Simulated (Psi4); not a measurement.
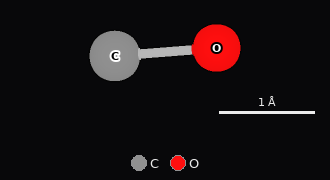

The structure as given in the input (ball-and-stick view, seen at a tilt).

# Run report: CO, excited-state calculation

The run: excited-state calculation of CO. Method and program: TDA (wB97X)/def2-TZVPPD, RKS (Psi4 1.11).

The geometry comes from this level: PBE0-D4/def2-TZVP.

**Output**
```
=> Loading Basis Set <=

    Name: DEF2-TZVPPD
    Role: ORBITAL
    Keyword: BASIS

         ---------------------------------------------------------
                                   SCF
                              RKS Reference
                        1 Threads,   1525 MiB Core
         ---------------------------------------------------------

  ==> Geometry <==

    Molecular point group: c1
    Full point group: C_inf_v

    Geometry (in Angstrom), charge = 0, multiplicity = 1:

       Center              X                  Y                   Z               Mass
    ------------   -----------------  -----------------  -----------------  -----------------
         C           -0.000000000000    -0.000000000000     0.641815696848    12.000000000000
         O            0.000000000000     0.000000000000    -0.481514815512    15.994914619570

  Running in c1 symmetry.

  Rotational constants: A = ************  B =      1.94849  C =      1.94849 [cm^-1]
  Rotational constants: A = ************  B =  58414.15024  C =  58414.15024 [MHz]
  Nuclear repulsion =   22.611783293223233

  Charge       = 0
  Multiplicity = 1
  Electrons    = 14
  Nalpha       = 7
  Nbeta        = 7

  ==> Algorithm <==

  SCF Algorithm Type is PK.
  DIIS enabled.
  MOM disabled.
  Fractional occupation disabled.
  Guess Type is SAD.
  Energy threshold   = 1.00e-06
  Density threshold  = 1.00e-06
  Integral threshold = 1.00e-12

  ==> Primary Basis <==

  Basis Set: DEF2-TZVPPD
    Blend: DEF2-TZVPPD
    Number of shells: 27
    Number of basis functions: 77
    Number of Cartesian functions: 89
    Spherical Harmonics?: true
    Max angular momentum: 3

  ==> DFT Potential <==

   => LibXC <=

    Version 7.1.2

   => Composite Functional: WB97X <=

    wB97X Hyb-GGA Exchange-Correlation Functional

    Deriv               =              1
    GGA                 =           TRUE
    Meta                =          FALSE

    Exchange Hybrid     =           TRUE
    MP2 Hybrid          =          FALSE

   => Exchange-Correlation Functionals <=

    1.0000   wB97X range-separated functional

   => Exact (HF) Exchange <=

    0.8423            HF,LR [omega = 0.3000]
    0.1577               HF

   => LibXC Density Thresholds  <==

    XC_HYB_GGA_XC_WB97X:  1.00E-14

   => Molecular Quadrature <=

    Radial Scheme          =       TREUTLER
    Pruning Scheme         =           NONE
    Nuclear Scheme         =       TREUTLER

    Blocking Scheme        =         OCTREE
    BS radius alpha        =              1
    Pruning alpha          =              1
    Radial Points          =             99
    Spherical Points       =            590
    Total Points           =         114826
    Total Blocks           =            934
    Max Points             =            256
    Max Functions          =             77
    Weights Tolerance      =       1.00E-15

  ==> Integral Setup <==

  Using in-core PK algorithm.
   Calculation information:
      Number of atoms:                   2
      Number of AO shells:              27
      Number of primitives:             45
      Number of atomic orbitals:        89
      Number of basis functions:        77

      Integral cutoff                 1.00e-12
      Number of threads:                 1

  Performing in-core PK
  Using 13531518 doubles for integral storage.
  We computed 71251 shell quartets total.
  Whereas there are 71631 unique shell quartets.

  Computing range-separated integrals for PK
  We computed 71251 wK shell quartets total.
  Whereas there are 71631 wK unique shell quartets.

  ==> DiskJK: Disk-Based J/K Matrices <==

    J tasked:                  Yes
    K tasked:                  Yes
    wK tasked:                 Yes
    Omega:               3.000E-01
    Memory [MiB]:              902
    Schwarz Cutoff:          1E-12

  Cached 100.0% of DFT collocation blocks in 0.236 [GiB].

  Minimum eigenvalue in the overlap matrix is 2.1242764520E-04.
  Reciprocal condition number of the overlap matrix is 3.6844911965E-05.
    Using symmetric orthogonalization.

  ==> Pre-Iterations <==

  SCF Guess: Superposition of Atomic Densities via on-the-fly atomic UHF (no occupation information).

   -------------------------
    Irrep   Nso     Nmo
   -------------------------
     A         77      77
   -------------------------
    Total      77      77
   -------------------------

  ==> Iterations <==

                        Total Energy        Delta E     RMS |[F,P]|

   @RKS iter SAD:  -112.59477717364140   -1.12595e+02   0.00000e+00
   @RKS iter   1:  -113.29273085631603   -6.97954e-01   4.63480e-03 ADIIS/DIIS
   @RKS iter   2:  -113.27466186995272    1.80690e-02   5.53051e-03 ADIIS/DIIS
   @RKS iter   3:  -113.33071051468740   -5.60486e-02   6.93619e-04 ADIIS/DIIS
   @RKS iter   4:  -113.33182354799484   -1.11303e-03   8.02838e-05 DIIS
   @RKS iter   5:  -113.33184112327253   -1.75753e-05   1.30596e-05 DIIS
   @RKS iter   6:  -113.33184183185436   -7.08582e-07   2.44149e-06 DIIS
   @RKS iter   7:  -113.33184187456570   -4.27113e-08   3.52654e-07 DIIS
  Energy and wave function converged.

  ==> Post-Iterations <==

   Electrons on quadrature grid:
      Ntotal   =   14.0000000162 ; deviation = 1.618e-08

    Orbital Energies [Eh]
    ---------------------

    Doubly Occupied:

       1A    -19.302717     2A    -10.375097     3A     -1.296154
       4A     -0.695714     5A     -0.593255     6A     -0.593255
       7A     -0.492694

    Virtual:

       8A      0.064090     9A      0.064090    10A      0.086323
      11A      0.127224    12A      0.127224    13A      0.128235
      14A      0.187380    15A      0.274913    16A      0.274913
      17A      0.327066    18A      0.327066    19A      0.342908
      20A      0.400262    21A      0.400262    22A      0.431136
      23A      0.448731    24A      0.531294    25A      0.536641
      26A      0.536641    27A      0.570813    28A      0.570813
      29A      0.829727    30A      0.879174    31A      0.904867
      32A      0.904867    33A      0.927657    34A      0.927657
      35A      1.081162    36A      1.111933    37A      1.111933
      38A      1.372206    39A      1.594382    40A      1.673352
      41A      1.673352    42A      1.797656    43A      1.797656
      44A      1.948888    45A      2.029312    46A      2.029312
      47A      2.408136    48A      2.742892    49A      2.742892
      50A      2.881080    51A      2.881080    52A      2.942838
      53A      2.942838    54A      3.142176    55A      3.142176
      56A      3.173693    57A      3.271410    58A      3.271410
      59A      3.282880    60A      3.769862    61A      3.769862
      62A      4.254300    63A      4.378731    64A      5.180492
      65A      5.180492    66A      5.606840    67A      5.606840
      68A      6.328560    69A      6.328560    70A      6.448173
      71A      6.448173    72A      6.642605    73A      6.799596
      74A      6.799596    75A      7.232265    76A     22.147476
      77A     43.777881

    Final Occupation by Irrep:
              A
    DOCC [     7 ]
    NA   [     7 ]
    NB   [     7 ]

  @RKS Final Energy:  -113.33184187456570

   => Energetics <=

    Nuclear Repulsion Energy =             22.6117832932232332
    One-Electron Energy =                -198.5396975714438383
    Two-Electron Energy =                  72.5012238405626022
    DFT Exchange-Correlation Energy =      -9.9051514369076887
    Empirical Dispersion Energy =           0.0000000000000000
    VV10 Nonlocal Energy =                  0.0000000000000000
    Total Energy =                       -113.3318418745656970

Computation Completed

Properties will be evaluated at   0.000000,   0.000000,   0.000000 [a0]

Properties computed using the SCF density matrix

 Multipole Moments:

 ------------------------------------------------------------------------------------
     Multipole            Electronic (a.u.)      Nuclear  (a.u.)        Total (a.u.)
 ------------------------------------------------------------------------------------

 L = 1.  Multiply by 2.5417464519 to convert [e a0] to [Debye]
 Dipole X            :          0.0000000            0.0000000            0.0000000
 Dipole Y            :          0.0000000            0.0000000            0.0000000
 Dipole Z            :         -0.0407407           -0.0023137           -0.0430544
 Magnitude           :                                                    0.0430544

 ------------------------------------------------------------------------------------

	total time  =          3 seconds =       0.05 minutes

******************************************************************************************
**********                               WARNING                                **********
**********       The names of excited state variables changed between 1.5       **********
**********     and 1.6. For a quick solution, remove the symmetry specifier     **********
**********   from the variable name. For full details, see 'Notes on Psivars'   **********
**********                        in the documentation.                         **********
******************************************************************************************

         ---------------------------------------------------------
                         TDSCF excitation energies
         ---------------------------------------------------------

  ==> Options <==

     Residual threshold  : 1.0000e-04
     Initial guess       : denominators
     Reference           : RHF
     Solver type         : TDA (Davidson)

  ==> Requested Excitations <==

      4 singlet states with A symmetry

  ==> Seeking the lowest 4 singlet states with A symmetry

                         Generalized Davidson Solver

  ==> Options <==

    Max number of iterations        = 60
    Eigenvector tolerance           = 1.0000e-04
    Max number of expansion vectors = 800

  => Iterations <=
                           Max[D[value]]     Max[|R|]   # vectors
  DavidsonSolver iter   1:   3.82661e-01  1.17050e-01     16
  DavidsonSolver iter   2:   1.30600e-02  3.65534e-02     20
  DavidsonSolver iter   3:   1.13476e-03  1.15962e-02     24
  DavidsonSolver iter   4:   9.32445e-05  2.91204e-03     28
  DavidsonSolver iter   5:   3.49390e-06  6.10164e-04     31
  DavidsonSolver iter   6:   1.49057e-07  1.03550e-04     33
  DavidsonSolver iter   7:   5.29074e-09  5.39465e-05     35      Converged

******************************************************************************************
**********                               WARNING                                **********
**********  Length-gauge rotatory strengths are **NOT** gauge-origin invariant  **********
******************************************************************************************

                                    Excitation Energy         Total Energy        Oscillator Strength             Rotatory Strength
     #   Sym: GS->ES (Trans)        au              eV              au          au (length)    au (velocity)    au (length)    au (velocity)
    ---- -------------------- --------------- --------------- --------------- --------------- --------------- --------------- ---------------
     1        A->A (1 A)       0.32336         8.79919        -113.00848       0.1140          0.0208          0.0000         -0.0000
     2        A->A (1 A)       0.32336         8.79919        -113.00848       0.1140          0.0208         -0.0000          0.0000
     3        A->A (1 A)       0.36457         9.92055        -112.96727       0.0000          0.0000         -0.0000         -0.0000
     4        A->A (1 A)       0.37751         10.27268       -112.95433       0.0000          0.0000          0.0000          0.0000

Contributing excitations
Only contributions with abs(coeff) > 1.00e-01 will be printed:

Excited State    1 (1 A):   0.32336 au   140.90 nm f = 0.1140
  Sums of squares: Xssq =  1.000000e+00
      4a  ->   9a     0.143575 ( 2.061%)
      7a  ->   9a    -0.975845 (95.227%)
      7a  ->  12a    -0.110005 ( 1.210%)

Excited State    2 (1 A):   0.32336 au   140.90 nm f = 0.1140
  Sums of squares: Xssq =  1.000000e+00
      4a  ->   8a     0.143575 ( 2.061%)
      7a  ->   8a    -0.975845 (95.227%)
      7a  ->  11a    -0.110005 ( 1.210%)

Excited State    3 (1 A):   0.36457 au   124.98 nm f = 0.0000
  Sums of squares: Xssq =  1.000000e+00
      5a  ->   8a     0.692278 (47.925%)
      5a  ->  11a     0.111122 ( 1.235%)
      6a  ->   9a    -0.692278 (47.925%)
      6a  ->  12a    -0.111122 ( 1.235%)

Excited State    4 (1 A):   0.37751 au   120.69 nm f = 0.0000
  Sums of squares: Xssq =  1.000000e+00
      5a  ->   8a    -0.693063 (48.034%)
      5a  ->  11a    -0.113380 ( 1.286%)
      6a  ->   9a    -0.693063 (48.034%)
      6a  ->  12a    -0.113380 ( 1.286%)

******************************************************************************************
**********                               WARNING                                **********
**********       The names of excited state variables changed between 1.5       **********
**********     and 1.6. For a quick solution, remove the symmetry specifier     **********
**********   from the variable name. For full details, see 'Notes on Psivars'   **********
**********                        in the documentation.                         **********
******************************************************************************************
```

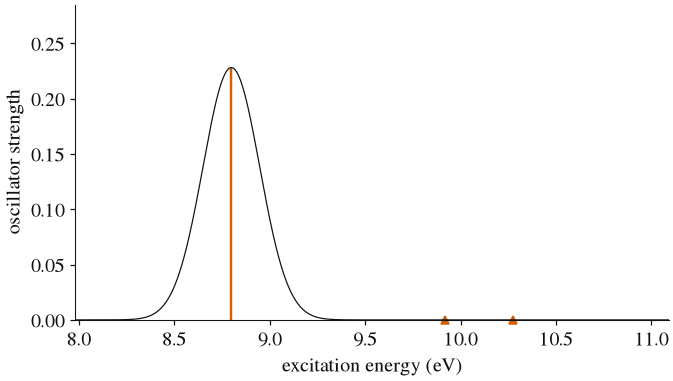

Computed excitations as sticks (degenerate states added up, dark ones marked on the axis), with a Gaussian envelope of 0.35 eV full width at half maximum, scaled to the tallest. Of the 4 states the lowest lies at 8.80 eV (f = 0.114); the strongest line is at 8.80 eV, or 141 nm (f = 0.228, summed over 2 states that lie within 0.004 eV).

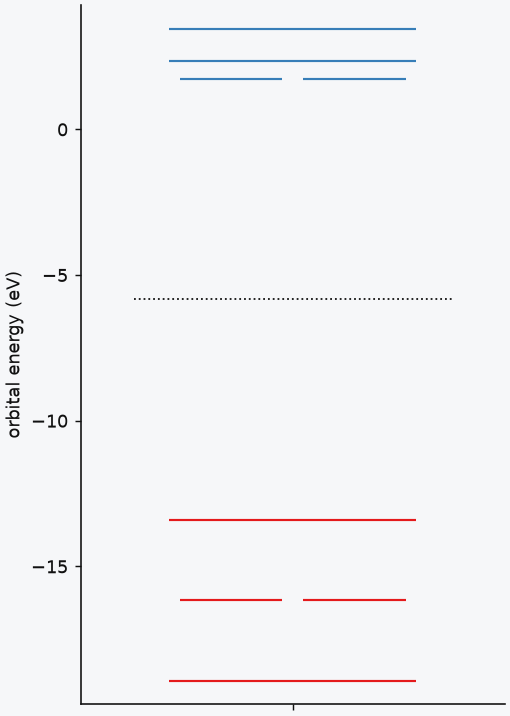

Orbital energies near the frontier; the dotted line parts filled from empty levels, and levels within 0.02 eV of each other stand side by side. Highest filled −13.41 eV, lowest empty 1.74 eV, 15.15 eV apart.

This output came from the following input.

**The input (calc.py)**
```python
import psi4

psi4.set_memory(1600000000)
psi4.set_num_threads(1)
psi4.core.set_output_file('psi4.out', False)

molecule = psi4.geometry("""
0 1
C      0.479900    -0.155100     0.247200
O     -0.479900     0.155100    -0.247200
symmetry c1
""")

psi4.set_options(dict(basis='def2-TZVPPD', puream=True, scf_type='pk', dft_radial_points=99, dft_spherical_points=590, save_jk=True))

from psi4.driver.procrouting.response.scf_response import tdscf_excitations
E, wfn = psi4.energy("wb97x", return_wfn=True)
states = tdscf_excitations(wfn, states=4, tda=True)
for k, s in enumerate(states, 1):
    print(f"root {k}: {s['EXCITATION ENERGY'] * 27.211386:.4f} eV  f = {s['OSCILLATOR STRENGTH (LEN)']:.4f}  {s['SYMMETRY']}")
print(f'total energy {E:.8f} hartree = {E * 27.211386:.5f} eV')
```

Run as:
```bash
python calc.py
```

**Results in brief**

```csv
quantity,value
outcome,converged
total energy,−113.331842 hartree
basis functions,77
HOMO,−13.41 eV
LUMO,1.74 eV
dipole moment,0.11 D
lowest excitation,8.80 eV
hardware,"1 thread of AMD EPYC (Zen 3), 24 GiB of memory available, shared host"
wall time,16 s
peak memory,0.55 GiB
```
